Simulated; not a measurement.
**Pd(100) / 1 layer Pt(100) / Pd(100): conductance against the smearing width**

Wanted: the least effort in the smearing width that serves for the transmission of Pd(100) / 1 layer Pt(100) / Pd(100).

Main program and level: unnamed code; plane-wave DFT, PBE, PAW files; ballistic transport by layer matching (Landauer), zero bias.

## 1. The structure

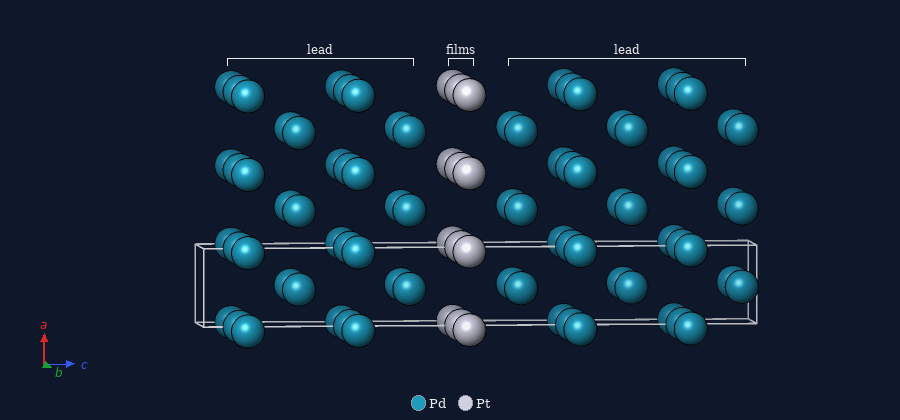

Start, viewed from the side, with the c axis across the page; palladium blue, platinum light grey. 3×2×1 cells are drawn. Some periodic images of atoms are drawn too.

The cell holds 10 atoms: 9 Pd and 1 Pt. Cell: a = 2.751 Å, b = 2.751 Å, c = 19.497 Å, α = 90.0°, β = 90.0°, γ = 90.0°. It derives from Pd and Pt. Regions: lead, 9 atoms (9 Pd); films, 1 atom (1 Pt). The structure is stacked along c, and the current runs across the ab planes.

## 2. Rung 1

This rung of a ladder sets the smearing width to 0.4 eV, coarser than advised. Energies from -0.27 to 0.27 eV in steps of 0.036 eV cover the slope of the Fermi function at 300 K, so the program can form a conductance.

File input.yaml:

```yaml
crystal:
  lattice:
    - [2.7505039575, 0.0, 0.0]
    - [0.0, 2.7505039575, 0.0]
    - [0.0, 0.0, 19.4973959618]
  atoms:
    - { symbol: Pd, position: [0.0, 0.0, 0.0498758912] }
    - { symbol: Pd, position: [0.5, 0.5, 0.1496276737] }
    - { symbol: Pd, position: [0.0, 0.0, 0.2493794561] }
    - { symbol: Pd, position: [0.5, 0.5, 0.3491312385] }
    - { symbol: Pt, position: [0.0, 0.0, 0.4501241088] }
    - { symbol: Pd, position: [0.5, 0.5, 0.551116979] }
    - { symbol: Pd, position: [0.0, 0.0, 0.6508687615] }
    - { symbol: Pd, position: [0.5, 0.5, 0.7506205439] }
    - { symbol: Pd, position: [0.0, 0.0, 0.8503723263] }
    - { symbol: Pd, position: [0.5, 0.5, 0.9501241088] }
kpoints:
  mp_grid: { grid: [11, 11, 2] }
hamiltonian:
  xc: pbe
scf:
  occupations: { method: fermi_dirac, width: 0.4 }
output:
  transmission:
    leads: [[0, 1]]
    kmesh: [18, 18]
    e_range: [-0.27, 0.27]
    de: 0.036
```

On the command line:

```console
$ dft run input.yaml --threads 4 --pin off --max-ram 8192MiB --backend cpu --events-out ev --progress --plain --runs-dir out
```

Numbers of over 12 decimals in the logs are rounded to 6 here.

The log of the run:

```text
band count auto-derived: 117 (N_el = 180.0; filled up to band 90; 108 by the electrons, moments and atoms)
Engine: dft, aarch64-unknown-linux-gnu
Pseudopotentials: kind: paw
Pseudopotential: Pd, paw, valence charge 18, recommended cutoff 420 eV (normal), Pd.paw
Pseudopotential: Pt, paw, valence charge 18, recommended cutoff 420 eV (normal), Pt.paw
Functional definition: PBE
  parameter kappa = 0.804
  parameter beta = 0.066725
  exchange = pbe_x(kappa = kappa, mu = beta*pi^2/3)
  correlation = pbe_c(beta = beta)
Crystal: 10 atoms, lattice volume = 147.503 Å³
Basis set: ecut = 420 eV, 2949 PW (Γ)
Bands: 117, of which v1, the nominal top of the filled ones, is band 90 counted from 1 (89 counted from 0)
Symmetry: 16 space group operations
Space group: P4/mmm (ITA 123), of the structure as read, at distance tolerance 5.3e-5 Å
k-points: 42 of 242
Non-local potential: Pd, projectors of the file, l = 0: 2, l = 1: 2, l = 2: 2, l = 3: 1
Non-local potential: Pt, projectors of the file, l = 0: 3, l = 1: 2, l = 2: 2, l = 3: 1
PAW form: soft (Blöchl's): semilocal exchange-correlation on the pseudo side does not see the compensation charge
PAW one-centre angular grid: Pd, 590 points (default); XC on 64 Gauss nodes
PAW one-centre angular grid: Pt, 590 points (default); XC on 64 Gauss nodes
Initial density: superposition of atomic densities (neutral atoms: chi_scale 0, normalization atom), corrected by the library's trained network
Initial wavefunctions: pseudopotential atomic-orbital guess
Functional: x = pbe(κ = 0.804, μ = 0.219515), c = pbe(β = 0.066725)
SCF iter   1: F=—  HF=-75282.041975 eV  |F-HF|=—  |Δ(HF+E_count)|=         —  Δρ=6.15e-3  dr2=2.50e-1  ethr=1.77e-3  ⟨swp⟩=5.3  Hψ=16955  notcnv=0  defer=27
preconditioner: auto → Kerker (q_TF=auto, 2.820 Å⁻¹)  [metal: Δε(μ)=0.002 eV  Ē_g=12.034 eV  σ=0.400 eV  W_gap=0.00  n_scr=60 (ndim 8)  ℏωp=30.6 eV  f_vac=0.000  D(μ)=10.67/eV (n_scr^D=134)]
SCF iter   2: F=—  HF=-75282.042946 eV  |F-HF|=—  |Δ(HF+E_count)|=   9.71e-4  Δρ=3.22e-3  dr2=1.08e-1  ethr=1.39e-4  ⟨swp⟩=1.0  Hψ=5670  notcnv=0  defer=27
SCF iter   3: F=—  HF=-75282.042201 eV  |F-HF|=—  |Δ(HF+E_count)|=   7.45e-4  Δρ=4.37e-4  dr2=8.63e-3  ethr=6.02e-5  ⟨swp⟩=1.0  Hψ=4710  notcnv=0  defer=27
SCF iter   4: F=—  HF=-75282.042081 eV  |F-HF|=—  |Δ(HF+E_count)|=   1.20e-4  Δρ=2.12e-4  dr2=5.97e-4  ethr=4.80e-6  ⟨swp⟩=1.0  Hψ=4710  notcnv=0  defer=27
SCF iter   5: F=—  HF=-75282.042069 eV  |F-HF|=—  |Δ(HF+E_count)|=   1.20e-5  Δρ=5.30e-5  dr2=4.61e-5  ethr=3.32e-7  ⟨swp⟩=1.0  Hψ=4710  notcnv=0  defer=27
SCF iter   6: F=—  HF=-75282.042063 eV  |F-HF|=—  |Δ(HF+E_count)|=   6.37e-6  Δρ=1.46e-5  dr2=4.81e-7  ethr=2.56e-8  ⟨swp⟩=1.0  Hψ=4710  notcnv=0  defer=27
SCF iter   7: F=—  HF=-75282.042063 eV  |F-HF|=—  |Δ(HF+E_count)|=   2.31e-8  Δρ=4.12e-6  dr2=1.75e-7  ethr=5.56e-11  ⟨swp⟩=9.2  Hψ=15685  notcnv=0
SCF iter   8: F=-75282.042063 eV  HF=-75282.042063 eV  |F-HF|=1.09e-8  |Δ(HF+E_count)|=  1.46e-11  Δρ=1.43e-6  dr2=1.21e-8  ethr=5.56e-11  ⟨swp⟩=2.0  Hψ=8052  notcnv=0
SCF 1 converged in 8 iterations: F = -75282.042063 eV  dr2 = 1.21e-8
  greatest PAW one-centre occupation: 1.000 electrons in one spin orbital (limit 2), on the Pt atom at site 4 (counted from 0), in its partial waves of l = 0
transmission: 184 of 1815 steps passed
transmission: 363 of 1815 steps passed
[...]
transmission: 1815 of 1815 steps passed
SCF converged after 8 iterations
Free energy (F): -75282.042063 eV
Harris-Foulkes:  -75282.042063 eV  (|F-HF|=1.09e-8)
Internal energy: -75276.479023 eV  (E = F + TS)
E sigma→0 (E₀):  -75279.260543 eV
Entropy (-TS):   -5.563040 eV (-556.304 meV/atom)
Fermi energy:    20.495444 eV
--- Per-component energies (eV) ---
  E_band       = -1346.651409
  E_kinetic    = 5264.516056
  E_local      = -17172.000450  (includes V_loc(G=0)·N_el)
  E_nonlocal   = 2154.381899
  E_hartree    = 6934.736408
  E_xc         = -1782.260311
  E_vxc        = -2210.824640  (∫ρ·V_xc dr)
  E_paw        = -43205.512311  (= ΣΔE_a)
  E_vpaw       = -3252.198334  (= ΣTr[D̂ρ^β])
  E_aug_tail   = 0.002314  (compensation charges beyond the density's cutoff)
  E_ewald      = -27470.342625
  E_smearing   = -5.563040  (= −TS)
  E_closure    = 0.000000  (closes the sum)
  Σ components = -75282.042063   (vs F -75282.042063, Δ=0.00e0)
--- Band table (eV; the first three rows and the last of 42) ---
  k-point 0: bands = [... 86 lower, 19.6771, 19.7704, 20.0098, 20.0530, 20.0530, 20.0832, 20.1322, 20.1322, ... 23 higher]
  k-point 1: bands = [... 86 lower, 19.6740, 19.6740, 19.8585, 19.9471, 20.1102, 20.1120, 20.1379, 20.2326, ... 23 higher]
  k-point 2: bands = [... 86 lower, 19.6547, 19.6657, 19.8634, 19.8898, 19.9066, 19.9439, 20.0414, 20.0644, ... 23 higher]
  k-point 41: bands = [... 86 lower, 20.4093, 20.4225, 20.4514, 21.0083, 23.3074, 23.5908, 24.2340, 24.4284, ... 23 higher]
--- Transmission ---
  basis      : 69 plane waves across, 33 finite elements along
  points     : 55, standing for a mesh of 18 x 18
  filling    : by the input's occupations and mesh, since the crystals that have channels conduct as metals do. If one of these is a semiconductor, that mesh has misplaced its level
  energies   : 16 from -0.270000 to 0.270000 eV about the Fermi level, 0.036000 eV apart; the leads are filled to 0.000000 eV, and channels, transmission and decay are at 0.018000 eV
  crystal 0  : Pd1, at the sites [0, 1], period 1.9449 Å, over 17.50 Å; its Hamiltonian steps by up to 0.6 meV
    offset         : up to 0.0000 Å between an atom of the period and one for which it stands
    filled         : the energies don't show the level at which it is neutral, so that its conductances can be far off (widen output.transmission.e_range or lay more layers, and without a second SCF fill by fermi_dirac at their temperature on more k-points)
    channels       : 6.450617e-1 a spin
    conductance    : 7.5011e14 S/m² at 300 K; may be off by some 0.0 % by where its bands' edges are placed, 12.8 % from the k-mesh
    slowest decay  : 0.0229 /Å at (0.5000, 0.5000)
  junction   : crystal 0 to crystal 0, -0.70 to 16.85 Å
    transmission   : 5.856943e-1 a spin
    conductance    : 6.6474e14 S/m² at 300 K (6.8790e14 on every other point, 6.6711e14 on every other energy)
    error estimate : 0.4 % from the energy spacing and 0.1 % from band edges of the leads and from resonances (wavevectors taken as independent; lower de), 11.8 % from the k-mesh, 0.5 % from the steps of its leads' Hamiltonians or their offsets (lay more layers)
    resistance     : 1.7126e-4 Ω µm² beyond half of each lead's own
```

Run time: 33 s. Hardware: 4 threads of Arm Neoverse V2, shared host; peak memory 0.9 GiB; 1.9 min of CPU time.

In the SCF lines HF is the Harris–Foulkes energy and dr2 the Hartree energy of the density residual, in eV; the loop may stop once dr2 is under the threshold and the program's other checks hold. Hψ counts applications of the Hamiltonian.

The run finished; it serves as a test, and its numbers are not taken as the result.

## 3. Rung 2

This rung of a ladder sets the smearing width to 0.2 eV, coarser than advised.

input.yaml, as its differences from that of step 2:

```diff
@@ -21,3 +21,3 @@
 scf:
-  occupations: { method: fermi_dirac, width: 0.4 }
+  occupations: { method: fermi_dirac, width: 0.2 }
 output:
```

The log of the run:

```text
[...]
Crystal: 10 atoms, lattice volume = 147.503 Å³
Basis set: ecut = 420 eV, 2949 PW (Γ)
Bands: 111, of which v1, the nominal top of the filled ones, is band 90 counted from 1 (89 counted from 0)
Symmetry: 16 space group operations
[...]
k-points: 42 of 242
[...]
SCF iter   1: F=—  HF=-75279.693022 eV  |F-HF|=—  |Δ(HF+E_count)|=         —  Δρ=4.13e-3  dr2=1.10e-1  ethr=1.77e-3  ⟨swp⟩=5.0  Hψ=16416  notcnv=0  defer=135
[...]
SCF iter   8: F=-75279.692798 eV  HF=-75279.692798 eV  |F-HF|=1.77e-8  |Δ(HF+E_count)|=  6.69e-10  Δρ=1.76e-6  dr2=1.89e-8  ethr=5.56e-11  ⟨swp⟩=2.0  Hψ=7927  notcnv=0
SCF 1 converged in 8 iterations: F = -75279.692798 eV  dr2 = 1.89e-8
[...]
transmission: 184 of 1815 steps passed
transmission: 363 of 1815 steps passed
[...]
transmission: 1815 of 1815 steps passed
SCF converged after 8 iterations
Free energy (F): -75279.692798 eV
[...]
Internal energy: -75277.796846 eV  (E = F + TS)
E sigma→0 (E₀):  -75278.744822 eV
Entropy (-TS):   -1.895952 eV (-189.595 meV/atom)
Fermi energy:    20.320486 eV
[...]
--- Band table (eV; the first three rows and the last of 42) ---
  k-point 0: bands = [... 86 lower, 19.6970, 19.7844, 20.0322, 20.0690, 20.0690, 20.0993, 20.1350, 20.1350, ... 17 higher]
  k-point 1: bands = [... 86 lower, 19.6796, 19.6796, 19.8788, 19.9621, 20.1148, 20.1335, 20.1429, 20.2205, ... 17 higher]
  k-point 2: bands = [... 86 lower, 19.6700, 19.6778, 19.8797, 19.9026, 19.9220, 19.9528, 20.0468, 20.0645, ... 17 higher]
  k-point 41: bands = [... 86 lower, 20.4282, 20.4404, 20.4622, 20.9626, 23.3021, 23.5985, 24.2283, 24.4364, ... 17 higher]
--- Transmission ---
  basis      : 69 plane waves across, 33 finite elements along
  points     : 55, standing for a mesh of 18 x 18
[...]
filled         : 99.1 meV over the level at which it is neutral
    channels       : 1.175926e0 a spin
[...]
slowest decay  : 0.0583 /Å at (0.4444, 0.0000)
  junction   : crystal 0 to crystal 0, -0.70 to 16.85 Å
    transmission   : 1.009803e0 a spin
[...]
resistance     : 1.3380e-4 Ω µm² beyond half of each lead's own
```

The job ended after 36 s (4 threads; peak memory 0.87 GiB).

The run finished; it serves as a test, and its numbers are not taken as the result.

## 4. Rung 3

This rung of a ladder sets the smearing width to 0.1 eV.

input.yaml, as its differences from that of step 3:

```diff
@@ -21,3 +21,3 @@
 scf:
-  occupations: { method: fermi_dirac, width: 0.2 }
+  occupations: { method: fermi_dirac, width: 0.1 }
 output:
```

The log of the run:

```text
[...]
Crystal: 10 atoms, lattice volume = 147.503 Å³
Basis set: ecut = 420 eV, 2949 PW (Γ)
Bands: 108, of which v1, the nominal top of the filled ones, is band 90 counted from 1 (89 counted from 0)
Symmetry: 16 space group operations
[...]
k-points: 42 of 242
[...]
SCF iter   1: F=—  HF=-75278.888739 eV  |F-HF|=—  |Δ(HF+E_count)|=         —  Δρ=4.66e-3  dr2=1.15e-1  ethr=1.77e-3  ⟨swp⟩=5.1  Hψ=15786  notcnv=0  defer=165
[...]
SCF iter   7: F=-75278.887083 eV  HF=-75278.887083 eV  |F-HF|=7.39e-8  |Δ(HF+E_count)|=   1.57e-9  Δρ=5.00e-6  dr2=8.97e-8  ethr=5.56e-11  ⟨swp⟩=6.6  Hψ=12580  notcnv=0
SCF 1 converged in 7 iterations: F = -75278.887083 eV  dr2 = 8.97e-8
[...]
transmission: 184 of 1815 steps passed
transmission: 363 of 1815 steps passed
[...]
transmission: 1815 of 1815 steps passed
SCF converged after 7 iterations
Free energy (F): -75278.887083 eV
[...]
Internal energy: -75278.250526 eV  (E = F + TS)
E sigma→0 (E₀):  -75278.568805 eV
Entropy (-TS):   -0.636557 eV (-63.656 meV/atom)
Fermi energy:    20.261088 eV
[...]
--- Band table (eV; the first three rows and the last of 42) ---
  k-point 0: bands = [... 86 lower, 19.7046, 19.7873, 20.0397, 20.0740, 20.0740, 20.1037, 20.1337, 20.1337, ... 14 higher]
  k-point 1: bands = [... 86 lower, 19.6803, 19.6803, 19.8852, 19.9665, 20.1155, 20.1414, 20.1447, 20.2161, ... 14 higher]
  k-point 2: bands = [... 86 lower, 19.6741, 19.6809, 19.8853, 19.9065, 19.9259, 19.9556, 20.0484, 20.0630, ... 14 higher]
  k-point 41: bands = [... 86 lower, 20.4331, 20.4450, 20.4639, 20.9399, 23.2999, 23.6002, 24.2257, 24.4381, ... 14 higher]
--- Transmission ---
  basis      : 69 plane waves across, 33 finite elements along
  points     : 55, standing for a mesh of 18 x 18
[...]
filled         : 34.9 meV over the level at which it is neutral
    channels       : 1.459877e0 a spin
[...]
slowest decay  : 0.0510 /Å at (0.5000, 0.0000)
  junction   : crystal 0 to crystal 0, -0.70 to 16.85 Å
    transmission   : 1.225702e0 a spin
[...]
resistance     : 1.1883e-4 Ω µm² beyond half of each lead's own
```

Elapsed: 38 s, on 4 threads; peak memory 0.85 GiB.

Numbers from this step:

| Property | Result |
| --- | --- |
| free energy | -75278.8871 eV |
| energy at zero smearing | -75278.5688 eV |
| Fermi energy | 20.26 eV |
| cell area | 7.565 Å² |
| step of the lead's potential | 3.8 meV |
| ballistic conductance of the lead | 1.58e15 S/m² |
| estimated errors of the lead's conductance | 0, 11.2, 11.6 % (band edges, k-mesh, distance from neutral) |
| lead conductance per cell | 1.540 G₀ |
| conductance of the junction | 1.33e15 S/m² |
| junction conductance per cell | 1.294 G₀ |
| estimated errors of the junction's conductance | 1.7, 0.7, 10.5, 3.7, 10.6 % (energy step, band edges, k-mesh, leads' steps, distance from neutral) |
| area resistance that the stack adds (contact term taken off, spin by spin) | 0.1188 fΩ m² |

Per spin. Transmission, zone mean against energy, zero at the Fermi level:

```
energy (eV)  transmission, zone mean
     -0.270                     2.17
     -0.234                     2.17
     -0.198                     2.19
     -0.162                     1.98
     -0.126                     1.88
     -0.090                     1.63
     -0.054                     1.42
     -0.018                     1.39
      0.018                     1.23
      0.054                     1.08
      0.090                     1.01
      0.126                    0.869
      0.162                    0.846
      0.198                    0.828
      0.234                    0.669
      0.270                    0.575
```

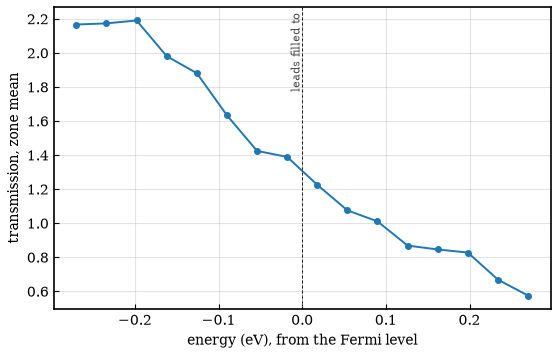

Transmission, zone mean, plotted against energy.

The lead's potential steps by 3.8 meV from period to period, small in itself. The program estimates the junction's conductance to 10 % from the k-mesh, 11 % from the leads' distance from neutral and 3.7 % from their steps.

## 5. Rung 4

This rung of a ladder sets the smearing width to 0.05 eV.

input.yaml, as its differences from that of step 4:

```diff
@@ -21,3 +21,3 @@
 scf:
-  occupations: { method: fermi_dirac, width: 0.1 }
+  occupations: { method: fermi_dirac, width: 0.05 }
 output:
```

The log of the run:

```text
[...]
Crystal: 10 atoms, lattice volume = 147.503 Å³
Basis set: ecut = 420 eV, 2949 PW (Γ)
Bands: 108, of which v1, the nominal top of the filled ones, is band 90 counted from 1 (89 counted from 0)
Symmetry: 16 space group operations
[...]
k-points: 42 of 242
[...]
--- Transmission ---
  basis      : 69 plane waves across, 33 finite elements along
  points     : 55, standing for a mesh of 18 x 18
[...]
filled         : 11.9 meV over the level at which it is neutral
    channels       : 1.595679e0 a spin
[...]
slowest decay  : 0.0220 /Å at (0.5000, 0.1667)
  junction   : crystal 0 to crystal 0, -0.70 to 16.85 Å
    transmission   : 1.347603e0 a spin
[...]
resistance     : 1.0986e-4 Ω µm² beyond half of each lead's own
[key lines of the parts left out:]
SCF converged after 8 iterations
Free energy (F): -75278.629550 eV
Fermi energy:    20.240151 eV
```

Run time: 36 s. Hardware: 4 threads; peak memory 0.85 GiB.

This step gave:

```yaml
free_energy: -75278.6296 eV
energy_at_zero_smearing: -75278.5362 eV
fermi_energy: 20.24 eV
step_of_the_lead_s_potential: 5.4 meV
ballistic_conductance_of_the_lead: 1.70e15 S/m²
estimated_errors_of_the_lead_s_conductance: 0, 11.1, 3.6 % (band edges, k-mesh, distance from neutral)
lead_conductance_per_cell: 1.660 G₀
conductance_of_the_junction: 1.43e15 S/m²
junction_conductance_per_cell: 1.399 G₀
estimated_errors_of_the_junction_s_conductance: 0.1, 2.3, 10.7, 5.1, 3.5 % (energy step, band edges, k-mesh, leads' steps, distance from neutral)
area_resistance_that_the_stack_adds_contact_term_taken_off_spin_by_spin: 0.1099 fΩ m²
```

(Part 1 of 2 ends here.)

[Logs are printed without paths, hosts, clocks, repeated set-up lines and the standing remarks that a program may print on its own settings, such as how far it seeks lower states.]

[Hosts, paths, dates, database ids (printed as entryN), source tags and the programs' standing remarks are cut or masked in the printed files.]
